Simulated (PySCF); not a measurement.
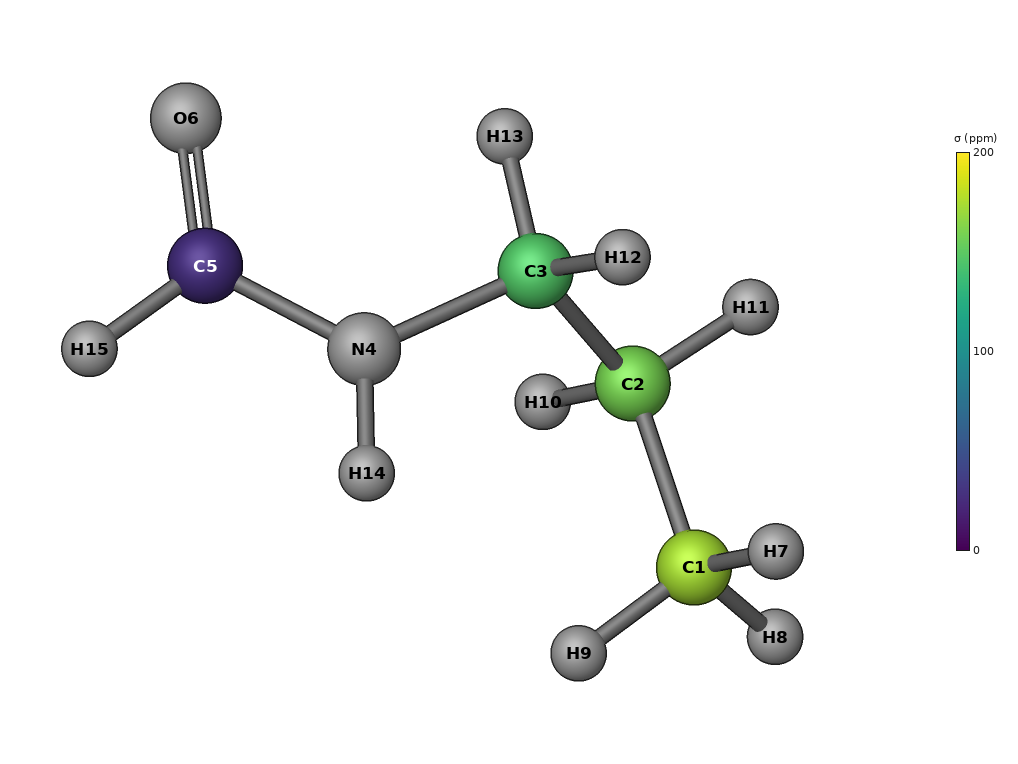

Atoms are coloured by their isotropic NMR shieldings (C only, the others grey). Geometry: an end point of a reaction path computed with GFN2-xTB. Method: GIAO PBE0/pcSseg-1 NMR shielding, non-relativistic, gas phase (PySCF 2.14.0).

Which C atom is the most shielded (lowest chemical shift)?

C1 (172.8 ppm).

Which C atom is the least shielded (highest chemical shift)?

C5 (27.4 ppm).

How wide is the range of C shifts?

145.4 ppm.

Give the isotropic NMR shieldings of the C atoms atom by atom.

```json
{"atom": "C1", "σ (ppm)": "172.8"}
{"atom": "C2", "σ (ppm)": "159.0"}
{"atom": "C3", "σ (ppm)": "146.7"}
{"atom": "C5", "σ (ppm)": "27.4"}
```

Cost: the PBE0/pcSseg-1 NMR shielding run behind this (15 atoms in its input) needed 35 s of wall time on one thread (processor not recorded).
